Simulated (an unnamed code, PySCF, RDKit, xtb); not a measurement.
# Solving CH3F3Ge, step by step, part 2 of 2

Given the formula CH3F3Ge and nothing else, which arrangement of the atoms is the most stable in the gas at 298.15 K, and what are its properties?

xtb, the unnamed code and PySCF; isolated molecules.

## (12) The ranking

Energies in kcal/mol from c724a; G adds the thermal terms to the CCSD(T)/def2-SVP + MP2/def2-TZVPP - MP2/def2-SVP energy. The columns left of the relaxed level are at the tight-binding geometries.

| label | SMILES | spin | GFN2-xTB | HF/STO-3G | r2SCAN-D4/def2-SVP | PBE-D3(BJ)/def2-SVP | HF/def2-SVP | MP2/def2-SVP | CCSD(T)/def2-SVP + MP2/def2-TZVPP - MP2/def2-SVP | G | share at equilibrium | T1 |
| --- | --- | --- | --- | --- | --- | --- | --- | --- | --- | --- | --- | --- |
| c724a | [CH3][Ge]([F])([F])[F] | singlet | 0.0 | 0.0 | 0.0 | 0.0 | 0.0 | 0.0 | 0.0 | 0.0 | 100.0 % | 0.012 |
| c843a | F[CH2][GeH]([F])[F] | singlet | 30.9 | 26.7 | 45.9 | 42.5 | 44.9 | 50.2 | 48.4 | 46.3 | < 0.1 % | 0.012 |
| c200a | [F][GeH2][CH](F)F | singlet | 59.0 | 33.9 | 73.1 | 68.1 | 74.2 | 81.6 | 80.5 | 77.5 | < 0.1 % | 0.012 |

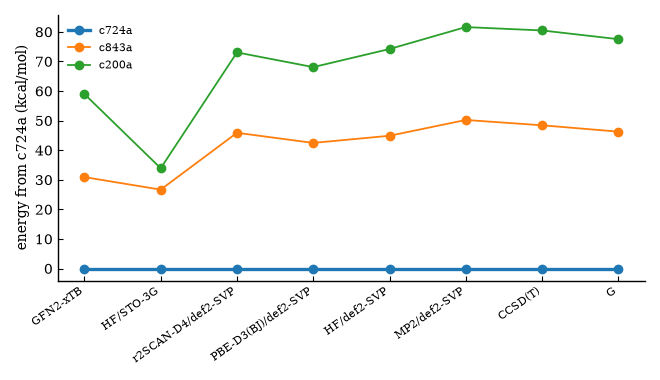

The finalists at each level, measured from c724a.

Lowest found: c724a, `[CH3][Ge]([F])([F])[F]`, a singlet of point group C3v. Bond lengths: C1–Ge5 1.929 Å, F2–Ge5 1.739 Å, F3–Ge5 1.739 Å, F4–Ge5 1.739 Å, C1–H6 1.106 Å, C1–H7 1.106 Å, C1–H8 1.106 Å. Some angles: C1–Ge5–F2 113.1°, C1–Ge5–F3 113.1°, C1–Ge5–F4 113.1°, F2–Ge5–F3 105.6°, F2–Ge5–F4 105.6°, F3–Ge5–F4 105.6°, Ge5–C1–H6 109.1°, Ge5–C1–H7 109.1°, Ge5–C1–H8 109.1°, H6–C1–H7 109.9°.

```xyz
8

C    -1.1772   -0.2338    0.5437
F    -1.2485   -3.1403   -0.4190
F     1.1960   -2.1676    0.4498
F     0.1595   -1.3369   -1.9816
Ge   -0.2815   -1.6968   -0.3380
H    -0.5049    0.6442    0.5608
H    -2.1017    0.0116   -0.0115
H    -1.4287   -0.5345    1.5778
```

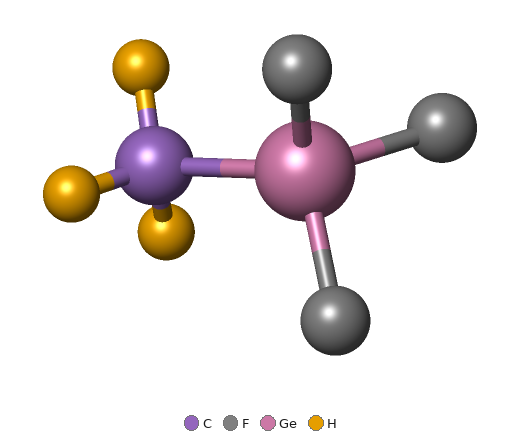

The lowest structure found, seen from a chosen angle (carbon purple, fluorine grey, germanium pink, hydrogen amber).

## (13) Density, orbitals and dipole (PBE0/def2-TZVPD)

input.yaml

```yaml
crystal:
  periodic: [false, false, false]
  atoms:
    - {symbol: C, position_ang: [-1.177192, -0.233803, 0.543703]}
    - {symbol: F, position_ang: [-1.248545, -3.140332, -0.419021]}
    - {symbol: F, position_ang: [1.195996, -2.167567, 0.449767]}
    - {symbol: F, position_ang: [0.159452, -1.336925, -1.981572]}
    - {symbol: Ge, position_ang: [-0.281541, -1.696846, -0.338021]}
    - {symbol: H, position_ang: [-0.504921, 0.644209, 0.560762]}
    - {symbol: H, position_ang: [-2.101662, 0.011588, -0.011537]}
    - {symbol: H, position_ang: [-1.428721, -0.534531, 1.577842]}
basis:
  gaussian:
    orbitals: def2-TZVPD
hamiltonian:
  xc: {name: PBE0}
output:
  forces: true
  orbitals: {seedname: orbitals}
```

The run is started by

```
$ dft run input.yaml --threads 2 --pin off --max-ram 4350MiB --events-out events.jsonl --progress --plain --runs-dir runs
```

The log of the run, shortened:

```text
Warning: RAYON_NUM_THREADS=2 ignored (pool sized by the plan → 2); use --threads N
Functional definition: PBE0
  name "PBE0"
[...]
1344 factors; their error is unknown
[...]
mean field -65746.50418010 eV, -2416.1394640374 hartree, gradient 3.1e-5 eV, S^2 0.000000; 0 other end points of the search recorded, 0 dependent functions left out
[...]
reference -65746.50422602 eV, -2416.1394657249 hartree; 34, 34 occupied and 204, 204 virtual orbitals, 1344 factors
Total energy: -65746.50422602 eV, -2416.1394657249 hartree
Atom 0 at    -1.177192    -0.233803     0.543703 Å, force    -0.096829     0.157748     0.095437 eV/Å
Atom 1 at    -1.248545    -3.140332    -0.419021 Å, force     0.447693     0.628714     0.024116 eV/Å
Atom 2 at     1.195996    -2.167567     0.449767 Å, force    -0.652264     0.191001    -0.366524 eV/Å
Atom 3 at     0.159452    -1.336925    -1.981572 Å, force    -0.185839    -0.182351     0.726698 eV/Å
Atom 4 at    -0.281541    -1.696846    -0.338021 Å, force     0.229993    -0.375218    -0.226623 eV/Å
Atom 5 at    -0.504921     0.644209     0.560762 Å, force    -0.326152    -0.436037    -0.011813 eV/Å
Atom 6 at    -2.101662     0.011588    -0.011537 Å, force     0.456703    -0.125993     0.268838 eV/Å
Atom 7 at    -1.428721    -0.534531     1.577842 Å, force     0.126695     0.142135    -0.510128 eV/Å
Dipole moment:    -0.370364     0.604952     0.364628 e Å
```

Wall time 4.8 s (2 threads of Intel Xeon 6975P-C (Granite Rapids), shared host); peak memory 0.71 GiB.

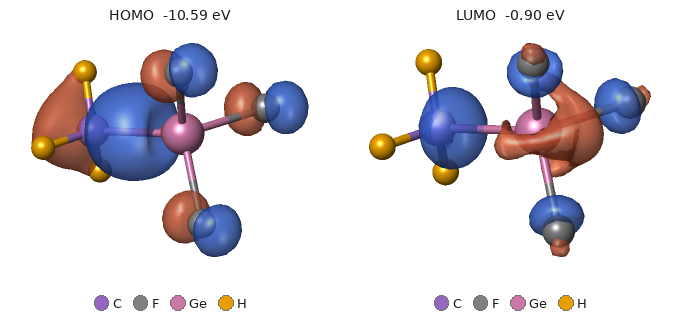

Frontier orbitals of this run, surfaces at ±0.2 Å^-3/2.

## (14) Frequencies after a tight-binding relaxation (GFN2-xTB)

start.xyz

```xyz
8
c724a
C     -1.177192    -0.233803     0.543703
F     -1.248545    -3.140332    -0.419021
F      1.195996    -2.167567     0.449767
F      0.159452    -1.336925    -1.981572
Ge    -0.281541    -1.696846    -0.338021
H     -0.504921     0.644209     0.560762
H     -2.101662     0.011588    -0.011537
H     -1.428721    -0.534531     1.577842
```

The run is started by

```
$ xtb start.xyz --gfn 2 --ohess tight
```

The log of the run, shortened:

```text
* xtb version 6.7.1
[...]
          :  # basis functions                  29          :
[...]
          :  # electrons                        32          :
[...]
          :  Hamiltonian                  GFN2-xTB          :
[...]
          :  net charge                          0          :
          :  unpaired electrons                  0          :
[...]
   *** convergence criteria satisfied after 11 iterations ***
[...]
   *** GEOMETRY OPTIMIZATION CONVERGED AFTER 7 ITERATIONS ***
[...]
   *** convergence criteria satisfied after 3 iterations ***
[...]
         ::                     SUMMARY                     ::
         :::::::::::::::::::::::::::::::::::::::::::::::::::::
         :: total energy             -19.920719944441 Eh    ::
         :: gradient norm              0.000067157921 Eh/a0 ::
         :: HOMO-LUMO gap              7.570765008365 eV    ::
         ::.................................................::
         :: SCC energy               -19.991213119543 Eh    ::
         :: -> isotropic ES            0.021862978106 Eh    ::
         :: -> anisotropic ES         -0.002023857148 Eh    ::
         :: -> anisotropic XC         -0.000860168631 Eh    ::
         :: -> dispersion             -0.003561904836 Eh    ::
         :: repulsion energy           0.070493175101 Eh    ::
         :: add. restraining           0.000000000000 Eh    ::
         :: total charge               0.000000000000 e     ::
         :::::::::::::::::::::::::::::::::::::::::::::::::::::
[...]
        16        2.0000           -0.4908939             -13.3579 (HOMO)
        17                         -0.2126735              -5.7871 (LUMO)
[...]
     #   Z          covCN         q      C6AA      α(0)
     1   6 C        3.663    -0.128    23.267     6.920
     2   9 F        0.716    -0.227    11.524     4.009
     3   9 F        0.716    -0.227    11.524     4.009
     4   9 F        0.716    -0.227    11.524     4.009
     5  32 Ge       3.037     0.478   204.687    27.715
     6   1 H        0.925     0.110     1.697     2.037
     7   1 H        0.925     0.110     1.697     2.037
     8   1 H        0.925     0.110     1.697     2.037
[...]
          | TOTAL ENERGY              -19.920719944443 Eh   |
          | TOTAL ENTHALPY            -19.871670458065 Eh   |
          | TOTAL FREE ENERGY         -19.912359628113 Eh   |
          | GRADIENT NORM               0.000067148665 Eh/α |
[...]
```

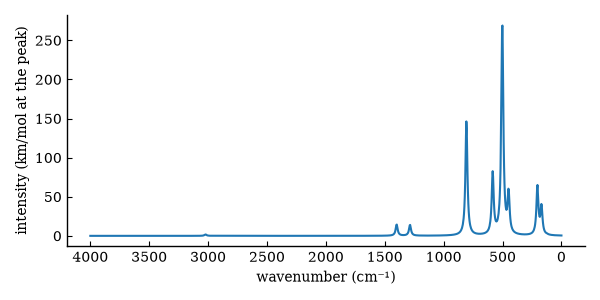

Harmonic infrared spectrum, unscaled, lines broadened by 10 cm⁻¹.

## (15) Electronic excitations (TD-B3LYP/def2-SVPD)

An in-house driver calls PySCF's response routines at TD-B3LYP/def2-SVPD; it has no typed input.

The log of the run:

```text
coarse grid: 35912 points
cycle   1  E = -2415.9400753670  dE = -3.675e-01  |g| = 1.045e+00  |ddm| = 3.627e+00
cycle   2  E = -2415.5704053114  dE =  3.697e-01  |g| = 1.884e+00  |ddm| = 2.880e+00
cycle   3  E = -2416.1164140270  dE = -5.460e-01  |g| = 1.340e-01  |ddm| = 1.695e+00
cycle   4  E = -2416.1196809329  dE = -3.267e-03  |g| = 4.607e-02  |ddm| = 1.990e-01
cycle   5  E = -2416.1201312449  dE = -4.503e-04  |g| = 4.821e-03  |ddm| = 4.018e-02
cycle   6  E = -2416.1201352772  dE = -4.032e-06  |g| = 1.183e-03  |ddm| = 7.006e-03
final grid: 75176 points
cycle   7  E = -2416.1201096315  dE =  9.357e-08  |g| = 1.441e-03  |ddm| = 3.317e-03
cycle   8  E = -2416.1201091760  dE =  4.555e-07  |g| = 2.004e-03  |ddm| = 3.397e-03
cycle   9  E = -2416.1201100812  dE = -9.052e-07  |g| = 2.758e-04  |ddm| = 1.976e-03
cycle  10  E = -2416.1201100925  dE = -1.131e-08  |g| = 3.131e-05  |ddm| = 1.925e-04
cycle  11  E = -2416.1201100926  dE = -1.532e-10  |g| = 6.757e-06  |ddm| = 3.455e-05
converged SCF energy = -2416.1201100926

Static polarisability (au): isotropic 41.080, principal 38.628 38.629 45.983

Singlet excitations
state   eV       nm        f      main configurations
  1   8.4701    146.4   0.29465   H->L 0.97
  2   8.8363    140.3   0.00000   H-1->L 0.96
  3   9.0479    137.0   0.00932   H-2->L 0.74, H-3->L 0.17
  4   9.0481    137.0   0.00932   H-3->L 0.74, H-2->L 0.17
  5   9.4829    130.7   0.03279   H-4->L 0.72, H-5->L 0.18
  6   9.4830    130.7   0.03277   H-5->L 0.72, H-4->L 0.18
  7   9.9418    124.7   0.00092   H->L+1 0.87, H-8->L 0.11
  8  10.0325    123.6   0.02660   H->L+2 0.85

Triplet excitations (Tamm-Dancoff, eV): 7.4634 8.4583 8.5938
```

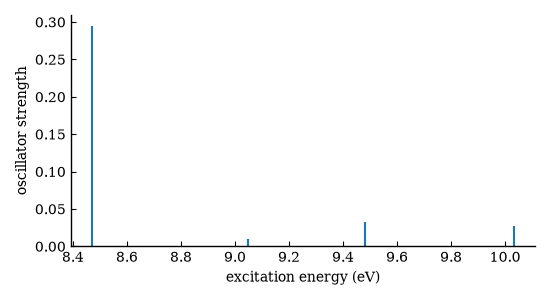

Vertical excitations as sticks.

The roots found:

| excited state | energy (eV) | strength |
| --- | --- | --- |
| 1 | 8.470 | 0.2947 |
| 2 | 8.836 | 0.0000 |
| 3 | 9.048 | 0.0093 |
| 4 | 9.048 | 0.0093 |
| 5 | 9.483 | 0.0328 |
| 6 | 9.483 | 0.0328 |
| 7 | 9.942 | 0.0009 |
| 8 | 10.033 | 0.0266 |

## (16) NMR shieldings (GIAO PBE0/pcSseg-1)

An in-house driver calls PySCF's response routines at GIAO PBE0/pcSseg-1; it has no typed input.

The log of the run:

```text
coarse grid: 35912 points
cycle   1  E = -2415.5325212128  dE = -4.296e-01  |g| = 1.314e+00  |ddm| = 2.724e+00
cycle   2  E = -2415.2302146417  dE =  3.023e-01  |g| = 1.968e+00  |ddm| = 1.792e+00
cycle   3  E = -2415.7300592295  dE = -4.998e-01  |g| = 1.684e-01  |ddm| = 1.163e+00
cycle   4  E = -2415.7337876178  dE = -3.728e-03  |g| = 7.179e-02  |ddm| = 1.330e-01
cycle   5  E = -2415.7346294653  dE = -8.418e-04  |g| = 6.023e-03  |ddm| = 4.786e-02
cycle   6  E = -2415.7346375796  dE = -8.114e-06  |g| = 2.134e-03  |ddm| = 6.354e-03
final grid: 75176 points
cycle   7  E = -2415.7345905695  dE =  2.807e-07  |g| = 2.429e-03  |ddm| = 2.941e-03
cycle   8  E = -2415.7345898273  dE =  7.422e-07  |g| = 2.976e-03  |ddm| = 3.730e-03
cycle   9  E = -2415.7345918655  dE = -2.038e-06  |g| = 3.779e-04  |ddm| = 2.152e-03
cycle  10  E = -2415.7345918841  dE = -1.865e-08  |g| = 4.018e-05  |ddm| = 1.775e-04
cycle  11  E = -2415.7345918843  dE = -1.910e-10  |g| = 3.868e-06  |ddm| = 2.424e-05
converged SCF energy = -2415.7345918843

GIAO shielding tensors (ppm)
atom      isotropic    diamagn.    paramagn.     s11        s22        s33       span
  0 C      183.484     256.048     -72.564    177.746    177.755    194.950     17.204
  1 F      310.269     474.475    -164.206    240.240    284.332    406.234    165.995
  2 F      310.278     476.751    -166.473    240.246    284.354    406.234    165.988
  3 F      310.276     477.007    -166.731    240.241    284.350    406.238    165.997
  4 Ge    1340.098    2755.184   -1415.086   1262.565   1262.570   1495.159    232.593
  5 H       29.938      31.924      -1.987     24.829     27.080     37.904     13.075
  6 H       29.938      28.669       1.269     24.829     27.080     37.904     13.075
  7 H       29.938      28.291       1.647     24.829     27.081     37.904     13.074
```

Isotropic shieldings, averaged over atoms that the bond graph makes equivalent (absolute, not shifts):

| atoms | shielding (ppm) |
| --- | --- |
| C1 | 183.5 |
| F2, F3, F4 | 310.3 |
| Ge5 | 1340.1 |
| H6, H7, H8 | 29.94 |

## (17) The cation at the same geometry (PBE0/def2-TZVPD)

input.yaml: that of step 13 with these lines changed.

```diff
@@ -14,6 +14,7 @@
     orbitals: def2-TZVPD
+total_charge: 1
+magnetization:
+  spin_polarized: true
+  initial_magnetization: 1
 hamiltonian:
   xc: {name: PBE0}
-output:
-  forces: true
-  orbitals: {seedname: orbitals}
```

The run is started by

```
$ dft run input.yaml --threads 2 --pin off --max-ram 4350MiB --events-out events.jsonl --progress --plain --runs-dir runs
```

The log of the run:

```text
Warning: RAYON_NUM_THREADS=2 ignored (pool sized by the plan → 2); use --threads N
[... 2 set-up lines as earlier in the session ...]
  parameter a = 0.25
  parameter kappa = 0.804
  parameter beta = 0.06672455060314922
  exchange = (1 - a)*pbe_x(kappa = kappa, mu = beta*pi^2/3) + a*exact_x
  correlation = pbe_c(beta = beta)
1344 factors; their error is unknown
mean field evaluation 1: about -65720.1976 eV, gradient 6.8e1 eV
mean field evaluation 2: about -65682.9884 eV, gradient 1.3e2 eV
mean field evaluation 4: about -65733.2564 eV, gradient 6.2e0 eV
mean field evaluation 8: about -65733.4205 eV, gradient 2.1e-1 eV
mean field evaluation 16: about -65733.6645 eV, gradient 1.8e-3 eV
mean field evaluation 32: about -65732.7372 eV, gradient 8.6e0 eV
mean field -65733.66445319 eV, -2415.6676127768 hartree, gradient 2.4e-5 eV, S^2 0.759187; 4 other end points of the search recorded, 0 dependent functions left out
reference -65733.66449721 eV, -2415.6676143945 hartree; 34, 33 occupied and 204, 205 virtual orbitals, 1344 factors
Total energy: -65733.66449721 eV, -2415.6676143945 hartree
```

Run time: 11 s. Hardware: 2 threads of Intel Xeon 6975P-C (Granite Rapids), shared host; peak memory 0.88 GiB.

Difference from the parent: 12.84 eV.

## (18) The anion at the same geometry (PBE0/def2-TZVPD)

input.yaml: that of step 17 with these lines changed.

```diff
@@ -12,9 +12,6 @@
 basis:
-  gaussian:
-    orbitals: def2-TZVPD
-total_charge: 1
-magnetization:
-  spin_polarized: true
-  initial_magnetization: 1
-hamiltonian:
-  xc: {name: PBE0}
+  gaussian: {orbitals: def2-TZVPD}
+total_charge: -1
+magnetization: {spin_polarized: true, initial_magnetization: 1}
+hamiltonian: {xc: {name: PBE0}}
+scf: {lower_state_search: "off"}
```

The run is started by

```
$ dft run input.yaml --threads 2 --pin off --max-ram 4350MiB --events-out events.jsonl --progress --plain --runs-dir runs
```

The log of the run, shortened:

```text
Warning: RAYON_NUM_THREADS=2 ignored (pool sized by the plan → 2); use --threads N
[... 2 set-up lines as earlier in the session ...]
[...]
1344 factors; their error is unknown
[...]
mean field -65746.00954927 eV, -2416.1212866897 hartree, gradient 2.7e-6 eV, S^2 0.750564; 0 other end points of the search recorded, 0 dependent functions left out
reference -65746.00958118 eV, -2416.1212878625 hartree; 35, 34 occupied and 203, 204 virtual orbitals, 1344 factors
Total energy: -65746.00958118 eV, -2416.1212878625 hartree
Checks for a lower state left out: stability, starts, cluster_reference, orbital_swaps, neighbouring_geometries, increment
```

It took 5.4 s on 2 threads of Intel Xeon 6975P-C (Granite Rapids), shared host; peak memory 0.79 GiB.

Parent less the species with the added electron: -0.49 eV. The extra electron isn't bound at this geometry, so the number measures the basis, not the molecule.

## (19) The triplet at the same geometry (PBE0/def2-TZVPD)

input.yaml: that of step 18 with these lines changed.

```diff
@@ -12,6 +12,8 @@
 basis:
-  gaussian: {orbitals: def2-TZVPD}
-total_charge: -1
-magnetization: {spin_polarized: true, initial_magnetization: 1}
-hamiltonian: {xc: {name: PBE0}}
-scf: {lower_state_search: "off"}
+  gaussian:
+    orbitals: def2-TZVPD
+magnetization:
+  spin_polarized: true
+  initial_magnetization: 2
+hamiltonian:
+  xc: pbe0
```

The run is started by

```
$ dft run input.yaml --threads 2 --pin off --max-ram 4350MiB --events-out events.jsonl --progress --plain --runs-dir runs
```

The log of the run, shortened:

```text
Warning: RAYON_NUM_THREADS=2 ignored (pool sized by the plan → 2); use --threads N
[... 7 set-up lines as earlier in the session ...]
1344 factors; their error is unknown
mean field evaluation 1: about -65732.6747 eV, gradient 4.3e1 eV
mean field evaluation 2: about -65727.5968 eV, gradient 6.2e1 eV
mean field evaluation 4: about -65738.6022 eV, gradient 2.2e0 eV
mean field evaluation 8: about -65738.6332 eV, gradient 1.3e-1 eV
mean field evaluation 16: about -65738.8784 eV, gradient 1.8e-3 eV
mean field evaluation 32: about -65737.7374 eV, gradient 9.7e0 eV
mean field -65738.87837734 eV, -2415.8592209550 hartree, gradient 1.6e-5 eV, S^2 2.006642; 4 other end points of the search recorded, 0 dependent functions left out
reference -65738.87842517 eV, -2415.8592227128 hartree; 35, 33 occupied and 203, 205 virtual orbitals, 1344 factors
Total energy: -65738.87842517 eV, -2415.8592227128 hartree
```

Run time: 11 s. Hardware: 2 threads of Intel Xeon 6975P-C (Granite Rapids), shared host; peak memory 0.88 GiB.

It lies 7.63 eV above the singlet.

## (20) Outcome

What follows sums up all 2 parts.

| quantity | value |
| --- | --- |
| lowest structure found | [CH3][Ge]([F])([F])[F], singlet, C3v |
| next finalist | F[CH2][GeH]([F])[F], singlet, 46.3 kcal/mol higher in G |
| share at equilibrium, among the finalists | 100.0 % |
| funnel | 20 starts, 17 minima at GFN2-xTB, 8 screening runs, 3 relaxed, 3 ranked |
| harmonic wavenumbers, lowest and highest (PBE-D3(BJ)/def2-SVP) | 37 and 3124 cm⁻¹ |
| rotational constants, same geometry | 0.113, 0.1046, 0.1046 cm⁻¹ |
| dipole moment (PBE0/def2-TZVPD) | 3.83 D |
| HOMO energy (PBE0/def2-TZVPD) | -10.59 eV |
| LUMO energy (PBE0/def2-TZVPD) | -0.90 eV |
| HOMO–LUMO gap (PBE0/def2-TZVPD) | 9.69 eV |
| lowest excitation (TD-B3LYP/def2-SVPD) | 8.47 eV (f = 0.295) |
| lowest triplet excitation, same level, Tamm-Dancoff | 7.46 eV |
| vertical ionisation energy | 12.84 eV |
| vertical electron affinity | -0.49 eV (unbound: the value depends on the basis) |
| vertical triplet less singlet | +7.63 eV |

What this shows: `[CH3][Ge]([F])([F])[F]` comes out lowest. Among the finalists first place is clear (46.3 kcal/mol); structures outside the list aren't covered. GFN2-xTB, HF/STO-3G, r2SCAN-D4/def2-SVP, PBE-D3(BJ)/def2-SVP, HF/def2-SVP and MP2/def2-SVP already put its bonding pattern lowest among the structures in one piece. The search is not exhaustive (a finite list of starts, one conformer a finalist), so a lower isomer can't be ruled out. Patterns outside the rules of the enumeration were met only by chance.
